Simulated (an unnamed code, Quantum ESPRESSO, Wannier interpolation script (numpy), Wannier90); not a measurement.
# Berry curvature and Hall response of 1T MnS2 monolayer

How large a transverse current does the Berry curvature of 1T MnS2 monolayer drive, and how does it follow the filling?

Calculated with the unnamed code; PBE with U = 4 eV on Mn, plane waves, spinors with spin–orbit coupling; Wannier interpolation.

### Step 1. Set-up

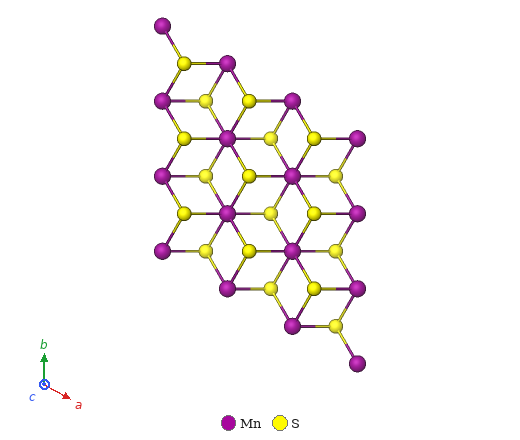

The starting structure, seen from above (manganese purple, sulfur yellow). 3×3×1 cells are drawn. Some periodic images of atoms are drawn too.

The cell holds 3 atoms: 1 Mn and 2 S. Cell: a = 3.348 Å, b = 3.348 Å, c = 15.820 Å, α = 90.0°, β = 90.0°, γ = 120.0°. own sheet built from covalent radii, 13 A of vacuum; start for a relaxation. Vacuum lies along c.

 

### Step 2. Coarse relaxation

The built sheet is only a guess, so atoms and in-plane cell are relaxed first, cheaply: no spin–orbit coupling and a coarse mesh. The height of the cell is held.

File input.yaml:

```yaml
crystal:
  lattice:
    - [3.34768, 0.0, 0.0]
    - [-1.67384, 2.899176, 0.0]
    - [0.0, 0.0, 15.82]
  atoms:
    - { symbol: Mn, position: [0.0, 0.0, 0.5], spin: 4.0 }
    - { symbol: S, position: [0.33333333, 0.66666667, 0.58899497] }
    - { symbol: S, position: [0.66666667, 0.33333333, 0.41100503] }
magnetization:
  spin_polarized: true
kpoints:
  mp_grid: { grid: [6, 6, 1] }
scf:
  occupations: { method: fermi_dirac, width: 0.05 }
  max_iter: 100
hamiltonian:
  xc: pbe
  hubbard: { sites: [{ species: Mn, l: d, u_eff: 4.0 }] }
relax:
  adjacent_minimum: "off"
  f_tol: 0.05
  max_steps: 40
  cell: { fix: [c, alpha, beta] }
```

Launch:

```bash
$ dft run input.yaml --threads 4 --pin off --max-ram 10240MiB --backend cpu --events-out ev --progress --plain --runs-dir out
```

Numbers of over 12 decimals in the logs are rounded to 6 here.

What it wrote:

```text
Mn: projections on atomic orbitals take those of the free atom [Ne] 3s2 3p6 3d5 4s2, of charge +0.00 (hamiltonian.pseudopotentials.projection_atoms); the dataset's partial waves leave at most 9.0e-7 of an orbital's norm unspanned inside its sphere
[...]
F+E_penalty+E_count = -5702.38700776 eV   max|allowed force component| = 6.013e-4 eV/Å   (the final SCF, on the basis selected at the relaxed cell)
  cell:  # Å, volume = 167.6800 Å³
    - [3.498421, 0.0, 0]
    - [-1.749211, 3.029722, 0]
    - [0, 0, 15.82]
  atoms:
    - { symbol: Mn, position: [0, 0, 0.500000] }
    - { symbol: S, position: [0.333333, 0.666667, 0.582744] }
    - { symbol: S, position: [0.666667, 0.333333, 0.417256] }
[key lines of the parts left out:]
SCF converged after 9 iterations
Magnetization: 3.0000 μB (15.0000 up, 12.0000 down)
Free energy (F): -5702.387008 eV
Fermi energy:    -1.255759 eV
P = ⅓ Tr σ = 0.0079 GPa (0.079 kbar)
```

The job ended after 6.4 s (4 threads of Arm Neoverse V1, shared host; peak memory 0.47 GiB).

The steps of the relaxation:

```csv
step,energy less that of the first step (eV),largest force component (eV/Å),pressure (GPa),volume (Å³)
1,0.0000,0.2720,0.75,153.54
2,-0.0878,0.0827,0.35,165.10
3,-0.0909,0.0096,0.05,167.31
4,-0.0910,0.0008,0.00,167.68
5*,-0.0919,0.0006,0.01,167.68
```

Relaxation steps marked * repeat the geometry before them on a plane-wave basis chosen anew for their cell, so energy and pressure can jump there.

Forces are held to the 12 operations that the run works with; a distortion that breaks them can't arise in this run.

```csv
cell as run,before,after,change
a (Å),3.348,3.498,+4.5 %
b (Å),3.348,3.498,+4.5 %
```

The atoms that moved most (Å, along periodic axes as changes of fractional coordinates times the final cell, across vacuum about the mean position):

```csv
atom,dx,dy,dz,length
S2,0.000,0.000,-0.099,0.099
S3,0.000,0.000,0.099,0.099
```

The relaxed structure:

```
Mn S
1.0
     3.49842    0.00000    0.00000
    -1.74921    3.02972    0.00000
     0.00000    0.00000   15.82000
Mn S
1 2
Direct
  0.00000 0.00000 0.50000
  0.33333 0.66667 0.58274
  0.66667 0.33333 0.41726
```

### Step 3. Relaxation

A finer mesh and a tighter force limit carry the relaxation on; a new start also renews the basis for the changed cell.

input.yaml, the sections that differ from step 2:

```yaml
crystal:
  lattice:
    - [3.4984212861, 0.0, 0.0]
    - [-1.7492106431, 3.0297217069, 0.0]
    - [0.0, 0.0, 15.82]
  atoms:
    - { symbol: Mn, position: [0.0, 0.0, 0.5], spin: 4.0 }
    - { symbol: S, position: [0.3333333333, 0.6666666667, 0.5827437826] }
    - { symbol: S, position: [0.6666666667, 0.3333333333, 0.4172562174] }
kpoints:
  mp_grid: { grid: [8, 8, 1] }
relax:
  adjacent_minimum: "off"
  f_tol: 0.01
  max_steps: 60
  cell: { fix: [c, alpha, beta] }
# magnetization, scf, hamiltonian: as in step 2
```

What it wrote:

```text
[...]
Crystal: 3 atoms, lattice volume = 167.680 Å³
Basis set: ecut = 420 eV, 3275 PW (Γ), exchange–correlation on 48×48×216 points (8 copies of the dense FFT grid, shifted against one another)
Bands: 20, of which v1, the nominal top of the filled ones, is band 14 counted from 1 (13 counted from 0)
Symmetry: 12 space group operations
[...]
Occupation matrices written to <dir>
--- Relaxed structure (2 steps of the walk, 2 accepted, 1 SCFs on fresh bases) ---
[...]
cell:  # Å, volume = 167.6014 Å³
    - [3.497601, 2.8860797850251083e-11, 0]
    - [-1.748800, 3.029011, 0]
    - [0, 0, 15.82]
  atoms:
    - { symbol: Mn, position: [0, 0, 0.500000] }
    - { symbol: S, position: [0.333333, 0.666667, 0.582912] }
    - { symbol: S, position: [0.666667, 0.333333, 0.417088] }
[key lines of the parts left out:]
SCF converged after 8 iterations
Magnetization: 3.0000 μB (15.0000 up, 12.0000 down)
Free energy (F): -5702.401821 eV
Fermi energy:    -1.335945 eV
P = ⅓ Tr σ = 0.0120 GPa (0.120 kbar)
```

Elapsed: 5.2 s, on 4 threads; peak memory 0.48 GiB.

Little changed from the start: no atom moved by 0.005 Å and no cell edge by 0.1 %.

The relaxations use PAW potentials, the runs below norm-conserving ones.

### Step 4. The state with spin–orbit coupling

Without spin–orbit coupling the anomalous Hall conductivity of a collinear magnet vanishes, so the run uses two-component states. It also sets the energy scale for the windows of the Wannier step. With the coupling on, the direction of the moments lowers the symmetry and decides which components may be finite. A path through the zone is solved too, as a test for the model.

Starting order: parallel moments, majority spin along (0.00, 0.00, 1.00).

File input.yaml:

```yaml
crystal:
  lattice:
    - [3.4976005009, 0.0, 0.0]
    - [-1.7488002505, 3.029010886, 0.0]
    - [0.0, 0.0, 15.82]
  atoms:
    - { symbol: Mn, position: [0.0, 0.0, 0.5], spin: 4.0, spin_axis: [0.0, 0.0, 1.0] }
    - { symbol: S, position: [0.3333333333, 0.6666666667, 0.5829123833] }
    - { symbol: S, position: [0.6666666667, 0.3333333333, 0.4170876167] }
kpoints:
  mp_grid: { grid: [7, 7, 1] }
  band_path:
    path:
      - [0.0, 0.0, 0.0]
      - [0.5, 0.0, 0.0]
      - [0.3333333333, 0.3333333333, 0.0]
      - [0.0, 0.0, 0.0]
    npoints: 15
scf:
  occupations: { method: fermi_dirac, width: 0.05 }
  n_extra_bands: 11
  max_iter: 120
hamiltonian:
  xc: pbe
  pseudopotentials: { kind: nc_fr }
  hubbard: { sites: [{ species: Mn, l: d, u_eff: 4.0 }] }
magnetization:
  noncollinear: true
  spin_orbit: true
basis:
  ecutwfc: 1040.0
output:
  write_bands: true
  eigenvalues: true
checkpoint:
  write: ck
```

What it wrote:

```text
Warning: basis.ecutwfc = 1040 eV is below the records' recommended 1306.14654 eV, and the density's cutoff is lower with it unless basis.ecutrho_ratio is high enough to keep the records' density cutoff: compare with a run at a higher cutoff
[...]
Crystal: 3 atoms, lattice volume = 167.601 Å³
Basis set: ecut = 1040 eV, 12749 PW (Γ)
Bands: 38, of which v1, the nominal top of the filled ones, is band 27 counted from 1 (26 counted from 0)
Symmetry: 6 space group operations + 6 with time reversal
[...]
k-points: 8 of 49 (time reversal used)
Projection manifold: j_resolved (fully-relativistic pseudo-atomic orbitals)
[...]
Starting moments: Σ|m| = 4 μB on 1 of 3 sites
[...]
SCF iter   1: F=—  HF=-3562.974165 eV  |F-HF|=—  |Δ(HF+E_count)|=         —  Δρ=6.46e-2  dr2=8.41e-1  dr2_m=1.60e0  ethr=3.10e-3  |M|=3.01e0 ∫|m|=4.77e0 μB  |m|>n=1.1e-1 m-floor=1.1e-1 τ_xc=0.0e0 mc-row=1.1e-1  β_m=1.00  ⟨swp⟩=12.8  Hψ=2160  notcnv=0  defer=7
[...]
SCF iter  20: F=-3563.529743 eV  HF=-3563.529743 eV  |F-HF|=7.84e-9  |Δ(HF+E_count)|=   6.56e-8  Δρ=2.74e-6  dr2=3.28e-9  dr2_m=4.93e-9  ethr=5.46e-11  |M|=3.00e0 ∫|m|=4.92e0 μB  |m|>n=0.0e0 m-floor=0.0e0 τ_xc=5.2e-3 mc-row=0.0e0 uncertified=4856  ⟨swp⟩=2.0  Hψ=1091  notcnv=0
SCF 1 converged in 20 iterations: F = -3563.529743 eV  dr2 = 3.28e-9
NSCF: frozen V_eff on 46 k-points
SCF converged after 20 iterations
Magnetization: |M| = 2.9996 μB,  M = (+0.0000, +0.0000, +2.9996) μB
Absolute magnetization: 4.9191 μB (∫|m|)
  site 0: m = (+0.0000, +0.0000, +3.6825) μB, |m| = 3.6825 μB  (R = 0.99 Å)
  site 1: m = (-0.0000, -0.0000, -0.3511) μB, |m| = 0.3511 μB  (R = 0.99 Å)
  site 2: m = (-0.0000, -0.0000, -0.3511) μB, |m| = 0.3511 μB  (R = 0.99 Å)
Free energy (F): -3563.529743 eV
[...]
Internal energy: -3563.526753 eV  (E = F + TS)
E sigma→0 (E₀):  -3563.528248 eV
Entropy (-TS):   -0.002990 eV (-0.997 meV/atom)
Fermi energy:    -1.277963 eV
[...]
--- Hubbard shell moments (per corrected site; Tr N, ν in electrons; μ in μ_B) ---
  shell 0: Tr N=5.3053  μ_S=(-0.0000, +0.0000, +3.9400)  μ_L=(-0.0000, -0.0000, +0.0051)  μ=(-0.0000, +0.0000, +3.9450)  ν=0.0271 along (-0.000, -0.000, +1.000)
--- Band table (eV; the first three rows and the last of 8) ---
  k-point 0: bands = [... 23 lower, -1.8152, -1.7459, -1.3866, -1.3110, -0.0132, 0.0246, 0.9134, 0.9531, ... 7 higher]
  k-point 1: bands = [... 23 lower, -2.2272, -2.1674, -1.8280, -1.6365, -0.8542, -0.0985, 0.9515, 1.3223, ... 7 higher]
  k-point 2: bands = [... 23 lower, -2.8223, -2.4368, -2.3681, -2.3408, -1.0563, -0.1935, 0.8610, 1.6319, ... 7 higher]
  k-point 7: bands = [... 23 lower, -3.8042, -3.5412, -3.2303, -3.1660, -1.1389, -0.6634, 1.3346, 1.4722, ... 7 higher]
Occupation matrices written to <dir>
```

Run time: 70 s. Hardware: 4 threads; peak memory 2.7 GiB; 4.6 min of CPU time.

Reading the cycles: dr2 is the Hartree energy of the density residual (eV), the measure of convergence; HF is the Harris–Foulkes estimate of the energy, which meets the free energy F at convergence.

Read from the output:

| Item | Value |
| --- | --- |
| Fermi energy | -1.278 eV |
| gap, the smaller of mesh and path | 0.069 eV |
| magnetization | 3.000 μB |

Spin moment about the atom, smooth weight 0.5 Å wide by atom:

```csv
atom,x (μB),y (μB),z (μB),size
Mn1,0.00,0.00,3.53,3.53
S2,0.00,0.00,-0.26,0.26
S3,0.00,0.00,-0.26,0.26
```

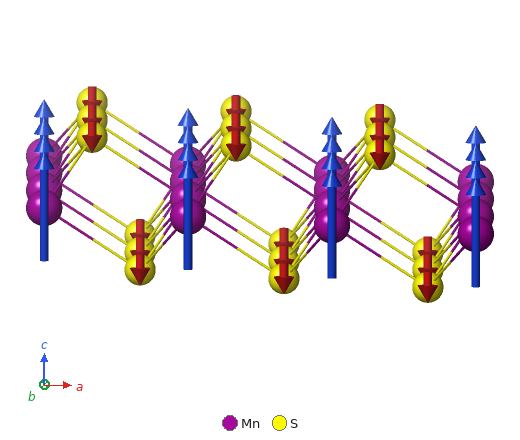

Spin moment about the atom, smooth weight 0.5 Å wide as arrows, the longest 3.53 μB. Each arrow also spans its atom, so small moments look longer than they are. The two directions have two colours. 3×3×1 cells are drawn. Some periodic images of atoms are drawn too.

The run ends ferromagnetic, in the typed pattern.

The cutoff lies under the one recommended for these potentials, to save time; total energies need not be converged at it.

### Step 5. Topological invariants

The run restarts from the converged density, follows the filled states over planes of the zone, and reads parities where the symmetry of the state allows it.

input.yaml, the sections that differ from step 4:

```yaml
kpoints:
  mp_grid: { grid: [7, 7, 1] }
checkpoint:
  read: ck
output:
  topological_invariants: true
# crystal, scf, hamiltonian, magnetization, basis: as in step 4
```

What it wrote:

```text
[...]
Crystal: 3 atoms, lattice volume = 167.601 Å³
Basis set: ecut = 1040 eV, 12749 PW (Γ)
Bands: 38, of which v1, the nominal top of the filled ones, is band 27 counted from 1 (26 counted from 0)
Symmetry: 6 space group operations + 6 with time reversal
[...]
k-points: 8 of 49 (time reversal used)
[...]
the run has no time-reversal symmetry; each plane has a Chern number C
  bands 27 and 28 are separated throughout the plane, as estimated from the states at the SCF's k-points
  smallest direct gap kept (no minimum is searched for): 0.5732 eV, known to 4.2e-3 eV, at k = (0.1890, 0.8110, 0.0000) in reciprocal vectors
  plane       C
  k3 = 0      0
[key lines of the parts left out:]
Converged-ψ floor refinement (derivative, response, wavefunction or occupation consumer): ⟨swp⟩=10.1  Hψ=1420  notcnv=0
SCF converged after 3 iterations
Magnetization: |M| = 2.9996 μB,  M = (+0.0000, +0.0000, +2.9996) μB
Free energy (F): -3563.529743 eV
Fermi energy:    -1.277938 eV
```

Elapsed: 50 s, on 4 threads; peak memory 2 GiB.

Planes of the zone:

```csv
normal,place,result
b3,centre,Chern number 0
```

All planes carry Chern number 0, so the filled bands give no quantised Hall current.

### Step 6. Wannier functions

The dense sums are done on a tight-binding model made from this coarse mesh. The frozen window covers the Fermi energy, where the model has to be best; the outer window reaches high to give the trial orbitals states to project on.

Trial orbitals: Mn 4s, Mn 3d, S 3s and S 3p (28 spinor functions). The windows are counted from the Fermi energy of the run before: outer to 12.2 eV above it, frozen to 3.0 eV.

Edit input.yaml of step 5 so:

```diff
@@ -26,3 +26,21 @@
   read: ck
+  post_process_only: true
 output:
-  topological_invariants: true
+  wannier:
+    kmesh: [5, 5, 1]
+    projections:
+      - { species: Mn, l: s, shell: 4 }
+      - { species: Mn, l: d, shell: 3 }
+      - { species: S, l: s, shell: 3 }
+      - { species: S, l: p, shell: 3 }
+    seedname: w
+    disentanglement:
+      window: [-15.35, 10.89]
+      frozen_window: [-15.35, 1.76]
+      conv_tol: 1.0e-07
+      mix: 1.0
+    minimise: true
+    conv_tol: 1.0e-05
+    max_iter: 1500
+    write_tb: true
+    ahc: { kmesh: [15, 15, 1], sigma_tolerance_s_per_cm: 25.0 }
```

What it wrote:

```text
[...]
davidson cushion auto → off  (block headroom 11 ≥ Hubbard manifold empty extent 5; pin scf.eigensolver.cushion to override)
Crystal: 3 atoms, lattice volume = 167.601 Å³
Basis set: ecut = 1040 eV, 12749 PW (Γ)
Bands: 38, of which v1, the nominal top of the filled ones, is band 27 counted from 1 (26 counted from 0)
Symmetry: 6 space group operations + 6 with time reversal
[...]
k-points: 8 of 49 (time reversal used)
Projection manifold: j_resolved (fully-relativistic pseudo-atomic orbitals)
[...]
SCF 1: post-processed at a frozen density
[...]
WARN: eigensolver did not converge (k=0): 4 band(s) unlocked after 20 sweeps at ethr=1.66e-12 eV (storage-precision floor; scheduled 1.00e-12 eV) (lowest unlocked band 34, counted from 0; max residual 9.97e-2 eV among the unlocked bands, 9.97e-2 eV over every band; other slots of this pass that fall short are told together in one closing line; warning suppressed until the next SCF loop or pass starts)
WARN: eigensolver did not converge in 6 slots of this pass, the one above among them; of largest residual over every band (k=0): 4 band(s) unlocked (lowest unlocked band 34, counted from 0; max residual 9.97e-2 eV among the unlocked bands, 9.97e-2 eV over every band); of lowest unlocked band (k=0): band 34
the Wannier pass solved 6 of the 25 points of its mesh, and has the states at the others by symmetry: states obtained by the crystal's operations at points that were solved too leave a residual of 2.94e-13 eV (read by the count's bands and the next), within 1.11e-5 eV
[...]
post-processed at a frozen density (a non-self-consistent diagonalisation pass)
Frozen density: held to its close (this run's Kohn–Sham map moves it by 0.999 times the closing residual that it is held to, a close tighter than 2.5e-8 e/Å³ being held as that figure; up to 4 times is held)
Magnetization: |M| = 2.9996 μB,  M = (+0.0000, +0.0000, +2.9996) μB
Absolute magnetization: 4.9191 μB (∫|m|)
  site 0: m = (+0.0000, +0.0000, +3.6825) μB, |m| = 3.6825 μB  (R = 0.99 Å)
  site 1: m = (-0.0000, -0.0000, -0.3511) μB, |m| = 0.3511 μB  (R = 0.99 Å)
  site 2: m = (-0.0000, -0.0000, -0.3511) μB, |m| = 0.3511 μB  (R = 0.99 Å)
Free energy (F): -3563.529743 eV
[...]
Internal energy: -3563.526753 eV  (E = F + TS)
E sigma→0 (E₀):  -3563.528248 eV
Entropy (-TS):   -0.002990 eV (-0.997 meV/atom)
Fermi energy:    -1.277963 eV
[...]
--- Hubbard shell moments (per corrected site; Tr N, ν in electrons; μ in μ_B) ---
  shell 0: Tr N=5.3053  μ_S=(-0.0000, +0.0000, +3.9400)  μ_L=(-0.0000, -0.0000, +0.0051)  μ=(-0.0000, -0.0000, +3.9450)  ν=0.0271 along (-0.000, -0.000, +1.000)
--- Band table (eV; the first three rows and the last of 8) ---
  k-point 0: bands = [... 23 lower, -1.8152, -1.7459, -1.3866, -1.3110, -0.0132, 0.0246, 0.9134, 0.9531, ... 7 higher]
  k-point 1: bands = [... 23 lower, -2.2272, -2.1674, -1.8280, -1.6365, -0.8542, -0.0985, 0.9515, 1.3223, ... 7 higher]
  k-point 2: bands = [... 23 lower, -2.8223, -2.4368, -2.3681, -2.3408, -1.0563, -0.1935, 0.8610, 1.6319, ... 7 higher]
  k-point 7: bands = [... 23 lower, -3.8042, -3.5412, -3.2303, -3.1660, -1.1389, -0.6634, 1.3346, 1.4722, ... 7 higher]
Wannier search: line search 1 of at most 1500: gauge-dependent spread (as the search counts it) 8.5985544 Å², largest recent change 1.6e0 Å² and fall left 1.0e-2 Å² against conv_tol 1.0e-5 Å², 0 stops escaped
WARN: <dir> 308 periodic images of 306 elements of H(R) lie 4.88e-4 to 1.95e-3 Å beyond their element's nearest image, near the 9.77e-4 Å window within which an element is shared among its images; whether they share it moves the interpolated H(k) by 7.3e-2 eV (Frobenius norm, root mean square over the Brillouin zone); at the model's own mesh points H(k) does not change
```

Wall time 2.5 min (4 threads); peak memory 1.8 GiB; 9.5 min of CPU time.

Numbers from this step:

- gauge-invariant spread: 28.67 Å²
- total spread: 33.64 Å²
- line searches of the spread: 69
- subspace iterations: 42
- mean miss of frozen states between mesh points: 0.003087 eV

w.ahc.toml

```text
mesh = [15, 15, 1]
sigma_tolerance_s_per_cm = 25.0
# the errors of sigma are of its sum over the zone: they say nothing of the Wannier model that is summed
dis_n_iter = 42
dis_converged = true
minimise_n_iter = 69
minimise_converged = true
minimise_end = "settled"
b_vectors_match_mmn = true
fermi_source = "analysis-mesh-mid-gap"
analysis_mesh_band_edges_ev = [-1.3110, -1.2421]
solved_points_band_edges_ev = [-1.3110, -1.2592]

[[fermi]]
fermi_ev = -1.2765
sigma_source = "wannier-interpolation"
sigma_s_per_cm = [0.0474, -0.0299, 0.1704]
lattice_chern_numbers = [0, 0, 0]

[fermi.scan]
fermi_ev = -1.2765
bz_sum = "stratified"
sigma_s_per_cm = [0.0474, -0.0299, 0.1704]
sigma_error_s_per_cm = [0.0733, 0.0554, 0.2803]
stratified_sigma_s_per_cm = [0.0474, -0.0299, 0.1704]
stratified_standard_error_s_per_cm = [0.0733, 0.0554, 0.2803]
near_crossing_error_s_per_cm = 3.2827
filled_states_min_max = [19, 19]
cells_refined = 0

[fermi.scan.terms_ang2]
omega_bar = [-0.0000, -0.0000, 0.0091]
d_a = [-0.0002, 0.0002, -0.0079]
d_d = [0.0000, 0.0000, -0.0023]
```

The run warns that some states missed the solver's threshold; the test on the path below shows whether that reached the model.

(Continued in part 2 of 2.)

[Logs and program files are shortened in this print: banners, set-up blocks, solver, clock and traceback lines can be left out without a mark of their own.]

[Logs are printed without paths, hosts, clocks, repeated set-up lines and the standing remarks that a program may print on its own settings, such as how far it seeks lower states.]

[Hosts, paths, dates, database ids (printed as entryN), source tags and the programs' standing remarks are cut or masked in the printed files.]

[Where a cell is said to come from a database of computed structures, the database is the Materials Project.]

[Lattice constants of own cells that a recipe calls measured were typed without a cited source.]

[This study's Quantum ESPRESSO runs used version 7.5.]
